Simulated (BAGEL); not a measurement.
**[SiPH4]− (SMILES [SiH2-]P): PBE0/def2-SVPD (density fitting with qzvpp-jkfit)**

Aim: the energy change on altering one bond length of [SiPH4]− at PBE0/def2-SVPD (density fitting with qzvpp-jkfit), from 2 runs. 

Program for the calculation: BAGEL 1.2.2.

1 further run of the same task is left out (set aside as unsound or not needed).

## Step 1: The system as given

[SiPH4]− has 6 atoms, charge -1, and is taken as a singlet. As SMILES, `[SiH2-]P`. The shape is that of a GFN2-xTB optimisation. This is one conformer, not always the lowest.

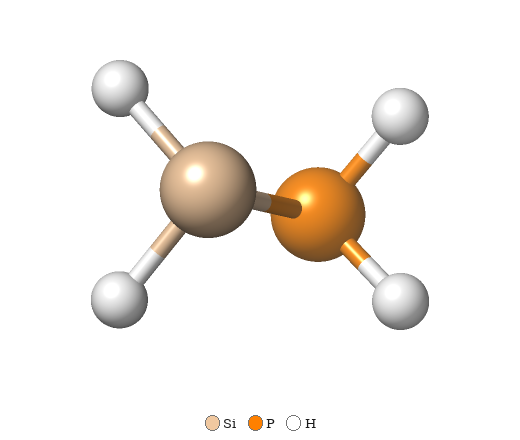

Viewed from a chosen angle; silicon light orange, phosphorus orange, hydrogen white.

## Step 2: A single-point energy at PBE0/def2-SVPD (density fitting with qzvpp-jkfit)

job.json

```json
{ "bagel": [

{
  "title": "molecule",
  "basis": "def2-svpd.json",
  "df_basis": "qzvpp-jkfit",
  "angstrom": true,
  "geometry": [
    { "atom": "Si", "xyz": [       0.357650,      -1.019850,      -0.132620 ] },
    { "atom": "P", "xyz": [      -0.355230,       1.071380,       0.132600 ] },
    { "atom": "H", "xyz": [      -0.387090,      -1.600590,       1.036860 ] },
    { "atom": "H", "xyz": [      -0.642080,      -1.408110,      -1.185860 ] },
    { "atom": "H", "xyz": [       0.407400,       1.565440,      -0.899820 ] },
    { "atom": "H", "xyz": [       0.619350,       1.391730,       1.048840 ] }
  ]
},

{
  "title": "ks",
  "xc_func": "pbe0",
  "charge": -1
},

{
  "title": "print",
  "file": "orbitals.molden",
  "orbitals": true
}

]}
```

The basis set def2-SVPD is read from a file made from the Basis Set Exchange's data (not shown).

Launch:

```sh
$ BAGEL_NUM_THREADS=1 BAGEL job.json > job.out
```

Standard output:

```text
* using 1 threads per process

  ===============================================================
  ===============================================================

  *** Geometry ***

  { "atom" : "Si", "xyz" : [      0.675861,     -1.927237,     -0.250615 ] },
  { "atom" : "P", "xyz" : [     -0.671287,      2.024615,      0.250578 ] },
  { "atom" : "H", "xyz" : [     -0.731494,     -3.024677,      1.959381 ] },
  { "atom" : "H", "xyz" : [     -1.213355,     -2.660942,     -2.240951 ] },
  { "atom" : "H", "xyz" : [      0.769874,      2.958253,     -1.700413 ] },
  { "atom" : "H", "xyz" : [      1.170402,      2.629989,      1.982020 ] },

  Number of auxiliary basis functions:      328

  Since a DF basis is specified, we compute 2- and 3-index integrals:
    o Being stored without compression. Storage requirement is 0.017 GB

  Number of basis functions:       80
  Number of electrons      :       33

    * METHOD: MOLECULE                             0.09

  *** Kohn-Sham DFT ***

    * Removing 8892 points whose weight is below 1.00e-10
    * Grid points: 80544

  === Nuclear Repulsion ===
    83.5745440871

       - DIIS with orbital gradients will be used.

  === KS iteration (pbe0 / def2-svpd.json) ===
      0       -618.93861017          0.08233107           0.20
      1       -623.10636401          0.10446984           0.19
      2       -621.37917428          0.12432229           0.19
      3       -631.79254806          0.04404685           0.19
      4       -632.41377807          0.02855766           0.20
      5       -632.77081264          0.00623926           0.20
      6       -632.78710150          0.00239295           0.20
      7       -632.78951231          0.00072356           0.20
      8       -632.78968342          0.00022988           0.20
      9       -632.78970118          0.00006180           0.20
     10       -632.78970306          0.00000725           0.20
     11       -632.78970310          0.00000187           0.20
     12       -632.78970310          0.00000068           0.20
     13       -632.78970310          0.00000031           0.20
     14       -632.78970310          0.00000012           0.20
     15       -632.78970310          0.00000003           0.20
     16       -632.78970310          0.00000001           0.20
     17       -632.78970310          0.00000000           0.20
    * SCF iteration converged.

    * Permanent dipole moment:
           (    0.274179,    -1.107739,    -0.129986) a.u.

    * METHOD: KS                                   3.90

    * METHOD: PRINT                                0.02

  ===============================================================
```

Run time: 4.2 s. Hardware: 1 thread of Arm Neoverse V1, shared host; peak memory 0.3 GiB.

## Step 3: The distorted shape, same level

input.json

```json
{ "bagel" : [

{
  "title" : "molecule",
  "basis" : "def2-svpd.json",
  "df_basis" : "qzvpp-jkfit",
  "angstrom" : true,
  "geometry" : [
    { "atom" : "Si", "xyz" : [    0.065287,   -1.115952,   -0.407482 ] },
    { "atom" : "P", "xyz" : [   -0.647593,    0.975278,   -0.142262 ] },
    { "atom" : "H", "xyz" : [   -0.679453,   -1.696692,    0.761998 ] },
    { "atom" : "H", "xyz" : [   -0.934443,   -1.504212,   -1.460722 ] },
    { "atom" : "H", "xyz" : [    0.115037,    1.469338,   -1.174682 ] },
    { "atom" : "H", "xyz" : [    0.619350,    1.391730,    1.048840 ] }
  ]
},
{
  "title" : "ks",
  "xc_func" : "pbe0",
  "charge" : -1
},
{
  "title" : "print",
  "file" : "orbitals.molden",
  "orbitals" : true
}

]}
```

The basis set def2-SVPD is read from a file made from the Basis Set Exchange's data (not shown).

Launch:

```sh
$ BAGEL_NUM_THREADS=1 BAGEL input.json > input.out
```

Standard output:

```text
* using 1 threads per process

  ===============================================================
  ===============================================================

  *** Geometry ***

  { "atom" : "Si", "xyz" : [      0.123375,     -2.108844,     -0.770029 ] },
  { "atom" : "P", "xyz" : [     -1.223773,      1.843008,     -0.268836 ] },
  { "atom" : "H", "xyz" : [     -1.283980,     -3.206283,      1.439968 ] },
  { "atom" : "H", "xyz" : [     -1.765841,     -2.842549,     -2.760365 ] },
  { "atom" : "H", "xyz" : [      0.217388,      2.776646,     -2.219827 ] },
  { "atom" : "H", "xyz" : [      1.170402,      2.629989,      1.982020 ] },

  Number of auxiliary basis functions:      328

  Since a DF basis is specified, we compute 2- and 3-index integrals:
    o Being stored without compression. Storage requirement is 0.017 GB

  Number of basis functions:       80
  Number of electrons      :       33

    * METHOD: MOLECULE                             0.09

  *** Kohn-Sham DFT ***

    * Removing 8554 points whose weight is below 1.00e-10
    * Grid points: 80882

  === Nuclear Repulsion ===
    81.9478856580

       - DIIS with orbital gradients will be used.

  === KS iteration (pbe0 / def2-svpd.json) ===
      0       -619.04360379          0.08054933           0.21
      1       -623.27049612          0.09807919           0.20
      2       -620.44910355          0.12408776           0.20
      3       -631.74700838          0.04452201           0.20
      4       -631.48262412          0.04331121           0.20
      5       -632.71655303          0.00955700           0.20
      6       -632.75800607          0.00433953           0.20
      7       -632.76413996          0.00162961           0.20
      8       -632.76498660          0.00018648           0.20
      9       -632.76500065          0.00004821           0.20
     10       -632.76500180          0.00001351           0.20
     11       -632.76500189          0.00000723           0.20
     12       -632.76500191          0.00000166           0.20
     13       -632.76500191          0.00000099           0.20
     14       -632.76500192          0.00000036           0.20
     15       -632.76500192          0.00000025           0.20
     16       -632.76500192          0.00000006           0.20
     17       -632.76500192          0.00000002           0.20
     18       -632.76500192          0.00000001           0.20
     19       -632.76500192          0.00000000           0.20
    * SCF iteration converged.

    * Permanent dipole moment:
           (    0.419917,    -0.962461,     0.076569) a.u.

    * METHOD: KS                                   4.34

    * METHOD: PRINT                                0.02

  ===============================================================
```

Run time: 4.8 s. Hardware: 1 thread of Arm Neoverse V1, shared host; peak memory 0.3 GiB.

## Step 4: Results

At PBE0/def2-SVPD (density fitting with qzvpp-jkfit):

| quantity | value |
| --- | --- |
| first shape: total energy | -632.78970 Eh |
| first shape: HOMO energy | 0.36 eV |
| first shape: LUMO energy | 4.82 eV |
| first shape: HOMO–LUMO gap (to an unbound level, set by the basis) | 4.46 eV |
| distorted shape: total energy | -632.76500 Eh |
| distorted shape: HOMO energy | 0.27 eV |
| distorted shape: LUMO energy | 3.85 eV |
| distorted shape: HOMO–LUMO gap (to an unbound level, set by the basis) | 3.58 eV |
| energy change with the P2–H6 bond stretched from 1.375 to 1.788 Å | 0.672 eV |

With the P2–H6 bond stretched from 1.375 to 1.788 Å the energy rises by 0.67 eV (15.5 kcal/mol). The first shape isn't relaxed at this level, so the change isn't measured from a minimum. The HOMO (first shape) lies at positive energy, 0.36 eV; only total energies tell whether the electron is bound. The HOMO (distorted shape) lies at positive energy, 0.27 eV; only total energies tell whether the electron is bound.
